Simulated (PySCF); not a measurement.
# C8H4FN: NMR shifts and electronic excitations in gas and solvents, part 2 of 2

PySCF 2.14.0. Atoms count from 0.

### 5 Excited states and response: PBE0/def2-SVPD

Job settings and geometry (Å):

```
{"job": {"kind": "uv", "xc": "PBE0", "basis": "def2-SVPD", "dynamic": true, "nstates": 6, "ntriplets": 0}, "charge": 0, "multiplicity": 1}
N     -1.411998     3.392205    -0.270998
C     -0.995086     2.314077    -0.189254
C     -0.462938     0.993449    -0.081145
C     -1.299193    -0.151662    -0.119688
F     -2.602405     0.033355    -0.269286
C     -0.820344    -1.456434    -0.008981
C      0.551782    -1.726697     0.149788
C      1.340315    -0.595815     0.180107
C      0.870587     0.663774     0.073371
C      2.344181     0.507893     0.233568
H     -1.555594    -2.262554    -0.049941
H      0.915830    -2.752874     0.238315
H      2.997483     0.690721    -0.632173
H      2.810811     0.776256     1.192639
```

Method: TDDFT PBE0/def2-SVPD, vertical, gas phase, core orbitals frozen in the response.

Standard output:

```text
coarse grid: 13320 points
cycle   1  E = -460.7589572572  dE =  1.976e+00  |g| = 5.758e-01  |ddm| = 9.086e+00
cycle   2  E = -460.5362479056  dE =  2.227e-01  |g| = 1.161e+00  |ddm| = 2.927e+00
cycle   3  E = -460.8264152806  dE = -2.902e-01  |g| = 1.866e-01  |ddm| = 2.033e+00
cycle   4  E = -460.8333101255  dE = -6.895e-03  |g| = 6.590e-02  |ddm| = 4.318e-01
cycle   5  E = -460.8341084343  dE = -7.983e-04  |g| = 2.153e-02  |ddm| = 1.415e-01
cycle   6  E = -460.8342276866  dE = -1.193e-04  |g| = 6.234e-03  |ddm| = 8.704e-02
cycle   7  E = -460.8342370876  dE = -9.401e-06  |g| = 1.642e-03  |ddm| = 1.931e-02
final grid: 133752 points
cycle   8  E = -460.8987847576  dE = -3.113e-05  |g| = 5.226e-03  |ddm| = 1.865e-01
cycle   9  E = -460.8987810337  dE =  3.724e-06  |g| = 6.829e-03  |ddm| = 3.252e-02
cycle  10  E = -460.8987916187  dE = -1.058e-05  |g| = 1.312e-03  |ddm| = 1.712e-02
cycle  11  E = -460.8987920158  dE = -3.971e-07  |g| = 4.049e-04  |ddm| = 3.742e-03
cycle  12  E = -460.8987920482  dE = -3.243e-08  |g| = 1.766e-04  |ddm| = 1.046e-03
cycle  13  E = -460.8987920540  dE = -5.787e-09  |g| = 5.753e-05  |ddm| = 3.591e-04
cycle  14  E = -460.8987920548  dE = -7.827e-10  |g| = 1.766e-05  |ddm| = 1.565e-04
converged SCF energy = -460.8987920548

Static polarisability (au): isotropic 95.490, principal 54.035 106.514 125.921

Singlet excitations
state   eV       nm        f      main configurations
  1   4.6689    265.6   0.08131   H->L 0.88, H-1->L+1 0.10
  2   5.5713    222.5   0.17455   H-1->L 0.72, H->L+1 0.24
  3   5.6442    219.7   0.00097   H-2->L 0.99
  4   6.1999    200.0   0.37144   H->L+1 0.68, H-1->L 0.20
  5   6.2322    198.9   0.00040   H-3->L 0.95
  6   6.6551    186.3   0.26298   H-1->L+1 0.81, H->L 0.09
```

Wall time 49 s (1 thread, shared host).

The orbitals next to the gap, with their largest atomic shares:

```tsv
orbital	eV	atoms
HOMO−3	-9.81	N0 38 %, C1 29 %, C2 7 %
HOMO−2	-9.22	C7 26 %, C8 25 %, C9 11 %
HOMO−1	-8.17	C2 19 %, N0 17 %, C6 16 %
HOMO	-7.59	C7 19 %, C3 18 %, C5 15 %
LUMO	-2.01	C6 20 %, C2 16 %, N0 12 %
LUMO+1	-0.83	C3 21 %, C5 18 %, C8 18 %
LUMO+2	0.36	C9 24 %, C7 12 %, C8 11 %
```

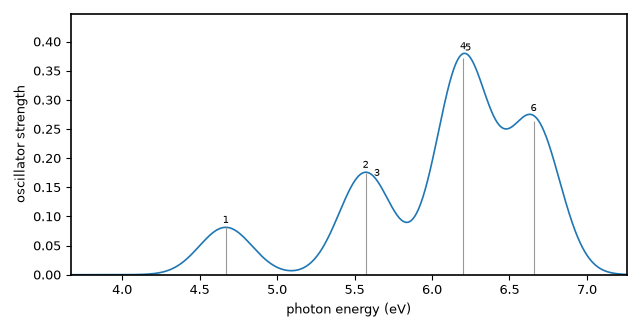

Absorption spectrum from the 6 singlet states computed; above the last one it falls off for lack of states. Lines are broadened to a width of 0.40 eV (Gaussian).

Ground-state properties from the same run:

```tsv
property	computed
dipole moment (D)	5.42
polarisability (Å³)	14.15
HOMO–LUMO gap (eV)	5.58
−ε(HOMO) (eV)	7.59
C6 with itself (au)	3363
```

### 6 Excited states and response: PBE0/def2-SVPD in acetone

The job, as its differences from that of step 5:

```diff
@@ -1,2 +1,2 @@
-{"job": {"kind": "uv", "xc": "PBE0", "basis": "def2-SVPD", "dynamic": true, "nstates": 6, "ntriplets": 0}, "charge": 0, "multiplicity": 1}
+{"job": {"kind": "uv", "xc": "PBE0", "basis": "def2-SVPD", "solvent": "acetone", "nstates": 6, "ntriplets": 0}, "charge": 0, "multiplicity": 1}
 N     -1.411998     3.392205    -0.270998
```

Level: TDDFT PBE0/def2-SVPD, vertical, IEF-PCM acetone (non-equilibrium linear response), core orbitals frozen in the response.

Standard output:

```text
coarse grid: 13320 points
cycle   1  E = -460.7769719653  dE =  1.958e+00  |g| = 5.502e-01  |ddm| = 9.106e+00
cycle   2  E = -460.6241298141  dE =  1.528e-01  |g| = 1.003e+00  |ddm| = 2.799e+00
cycle   3  E = -460.8390789476  dE = -2.149e-01  |g| = 1.488e-01  |ddm| = 1.808e+00
cycle   4  E = -460.8432936416  dE = -4.215e-03  |g| = 6.016e-02  |ddm| = 3.329e-01
cycle   5  E = -460.8439955216  dE = -7.019e-04  |g| = 1.548e-02  |ddm| = 1.097e-01
cycle   6  E = -460.8440544506  dE = -5.893e-05  |g| = 4.196e-03  |ddm| = 6.725e-02
cycle   7  E = -460.8440585437  dE = -4.093e-06  |g| = 1.047e-03  |ddm| = 1.152e-02
final grid: 133752 points
cycle   8  E = -460.9085533241  dE = -3.171e-05  |g| = 5.372e-03  |ddm| = 1.868e-01
cycle   9  E = -460.9085515064  dE =  1.818e-06  |g| = 6.569e-03  |ddm| = 3.377e-02
cycle  10  E = -460.9085604537  dE = -8.947e-06  |g| = 1.114e-03  |ddm| = 1.538e-02
cycle  11  E = -460.9085606911  dE = -2.373e-07  |g| = 3.115e-04  |ddm| = 2.480e-03
cycle  12  E = -460.9085607082  dE = -1.713e-08  |g| = 1.560e-04  |ddm| = 7.921e-04
cycle  13  E = -460.9085607131  dE = -4.941e-09  |g| = 2.865e-05  |ddm| = 2.851e-04
cycle  14  E = -460.9085607133  dE = -1.867e-10  |g| = 1.084e-05  |ddm| = 9.702e-05
converged SCF energy = -460.9085607133

Static polarisability (au): isotropic 131.395, principal 72.349 146.642 175.195

Singlet excitations
state   eV       nm        f      main configurations
  1   4.5150    274.6   0.11235   H->L 0.92
  2   5.5113    225.0   0.00277   H-2->L 0.98
  3   5.5260    224.4   0.25615   H-1->L 0.77, H->L+1 0.20
  4   6.0918    203.5   0.45617   H->L+1 0.74, H-1->L 0.18
  5   6.4273    192.9   0.00038   H-3->L 0.84
  6   6.5096    190.5   0.00005   H->L+2 0.82, H-3->L 0.10
```

Wall time 41 s (1 thread, shared host).

Key values: HOMO -7.31 eV, LUMO -1.88 eV; lowest singlet 4.51 eV.

### 7 Ultraviolet spectrum: PBE0/def2-SVPD in benzene

The job, as its differences from that of step 6:

```diff
@@ -1,2 +1,2 @@
-{"job": {"kind": "uv", "xc": "PBE0", "basis": "def2-SVPD", "solvent": "acetone", "nstates": 6, "ntriplets": 0}, "charge": 0, "multiplicity": 1}
+{"job": {"kind": "uv", "xc": "PBE0", "basis": "def2-SVPD", "solvent": "benzene", "nstates": 6, "ntriplets": 0}, "charge": 0, "multiplicity": 1}
 N     -1.411998     3.392205    -0.270998
```

With the program's defaults for keys left out, this is: TDDFT PBE0/def2-SVPD, vertical, IEF-PCM benzene (non-equilibrium linear response), core orbitals frozen in the response.

Standard output:

```text
coarse grid: 13320 points
cycle   1  E = -460.7682659872  dE =  1.967e+00  |g| = 5.623e-01  |ddm| = 9.097e+00
cycle   2  E = -460.5829662509  dE =  1.853e-01  |g| = 1.079e+00  |ddm| = 2.835e+00
cycle   3  E = -460.8326996162  dE = -2.497e-01  |g| = 1.664e-01  |ddm| = 1.913e+00
cycle   4  E = -460.8380964258  dE = -5.397e-03  |g| = 6.302e-02  |ddm| = 3.769e-01
cycle   5  E = -460.8388485039  dE = -7.521e-04  |g| = 1.824e-02  |ddm| = 1.232e-01
cycle   6  E = -460.8389325860  dE = -8.408e-05  |g| = 5.130e-03  |ddm| = 7.556e-02
cycle   7  E = -460.8389387971  dE = -6.211e-06  |g| = 1.297e-03  |ddm| = 1.482e-02
final grid: 133752 points
cycle   8  E = -460.9034607261  dE = -3.151e-05  |g| = 5.266e-03  |ddm| = 1.865e-01
cycle   9  E = -460.9034584631  dE =  2.263e-06  |g| = 6.549e-03  |ddm| = 3.278e-02
cycle  10  E = -460.9034676643  dE = -9.201e-06  |g| = 1.132e-03  |ddm| = 1.572e-02
cycle  11  E = -460.9034679252  dE = -2.608e-07  |g| = 3.054e-04  |ddm| = 2.746e-03
cycle  12  E = -460.9034679412  dE = -1.604e-08  |g| = 1.696e-04  |ddm| = 8.537e-04
cycle  13  E = -460.9034679470  dE = -5.769e-09  |g| = 3.835e-05  |ddm| = 2.938e-04
cycle  14  E = -460.9034679473  dE = -3.300e-10  |g| = 1.552e-05  |ddm| = 1.207e-04
converged SCF energy = -460.9034679473

Static polarisability (au): isotropic 110.860, principal 60.688 124.116 147.775

Singlet excitations
state   eV       nm        f      main configurations
  1   4.5695    271.3   0.12132   H->L 0.91
  2   5.5078    225.1   0.29448   H-1->L 0.80, H->L+1 0.17
  3   5.5844    222.0   0.00142   H-2->L 0.99
  4   6.0763    204.0   0.45045   H->L+1 0.77, H-1->L 0.15
  5   6.3524    195.2   0.00030   H-3->L 0.95
  6   6.6073    187.6   0.35098   H-1->L+1 0.87
```

It took 40 s on 1 thread, shared host.

This run: HOMO -7.44 eV, LUMO -1.93 eV; lowest singlet 4.57 eV.

### 8 Run by run: NMR shifts

Shifts (ppm) of some atoms, chosen among heavy atoms and hydrogens apart, with basis size and wall time:

```tsv
run	C8	C6	C7	C1	H11	H10	N0	functions	time
PBE0/pcSseg-1 in acetone	142.8	130.0	128.5	123.3	7.78	7.38	312.0	190	26 s
PBE0/pcSseg-1 in benzene	140.8	127.6	126.8	120.4	7.58	7.21	322.5	190	24 s
```

The continuum's effect on the ground state:

```tsv
solvent	ε	polarisation energy (Eh)	μ (D)
benzene	2.27	-0.0051	6.12
acetone	20.49	-0.0117	6.99
```

### 9 Comparing the runs: electronic excitations

Excitations and ground-state properties, with basis size and wall time:

```tsv
run	lowest singlet (eV)	brightest (eV)	f	gap (eV)	α (Å³)	μ (D)	functions	time
PBE0/def2-SVPD	4.67	6.20	0.371	5.58	14.15	5.42	235	49 s
PBE0/def2-SVPD in acetone	4.51	6.09	0.456	5.43	19.47	7.20	235	41 s
PBE0/def2-SVPD in benzene	4.57	6.08	0.450	5.51	16.43	6.26	235	40 s
```

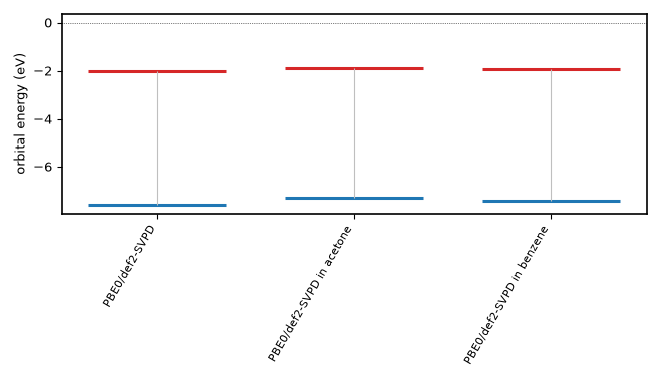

HOMO (blue) and LUMO (red) run by run.

The continuum's effect on the ground state:

```tsv
solvent	ε	polarisation energy (Eh)	μ (D)
benzene	2.27	-0.0052	6.26
acetone	20.49	-0.0122	7.20
```

### 10 What came out

This closing draws on all 2 parts.

| quantity | value |
| --- | --- |
| point group | Cs |
| rotational constants (main isotopes) | 2.06, 1.36, 0.82 GHz |
| 13C shifts against TMS (PBE0/pcSseg-1, acetone) | 172.9, 142.8, 130.0, 128.5, 123.9, 123.3, 93.2, 27.3 ppm |
| 1H shifts against TMS (PBE0/pcSseg-1, acetone, means over atoms taken as alike) | 7.78, 7.38, 3.78 ppm |
| 15N shifts against NH3 (PBE0/pcSseg-1, acetone) | 312.0 ppm |
| 19F shifts against CFCl3 (PBE0/pcSseg-1, acetone) | -105.7 ppm |
| lowest singlet (PBE0/def2-SVPD) | 4.67 eV (266 nm), f = 0.081 |
| brightest single state of those computed | state 4, 6.20 eV, f = 0.371 |
| range of the shift of N0 | 312.0 to 322.5 ppm |
| range of the lowest singlet | 4.51 to 4.67 eV |

In words: Over 5 steps the energy fell by 0.084 eV; of the close pairs, C7–C8 changed most, 1.378 to 1.349 Å. At PBE0/pcSseg-1: The largest span, 448 ppm, is at N0, where the paramagnetic term is -385 ppm. NICS(1)zz of -24 ppm above the planar ring from C2 marks a diatropic (aromatic) ring current. The first singlet state (HOMO→LUMO 0.88, HOMO−1→LUMO+1 0.10) lies at 4.67 eV and is bright; of the 6 states computed, the strongest absorption comes from state 4 at 6.20 eV (the last state computed is bright too, and its partners may lie past the list). In ppm, N0 moves most: its shift spreads over 10.4 ppm, from 312.0 (PBE0/pcSseg-1 in acetone) to 322.5 (PBE0/pcSseg-1 in benzene). The continuum holds electrostatics alone: no hydrogen bonds to the solvent, and the gas-phase geometry is kept. The lowest singlet runs from 4.51 eV (PBE0/def2-SVPD in acetone) to 4.67 eV (PBE0/def2-SVPD), while the orbital gap spans 5.43 to 5.58 eV. The lowest state need not be the same one in every run.
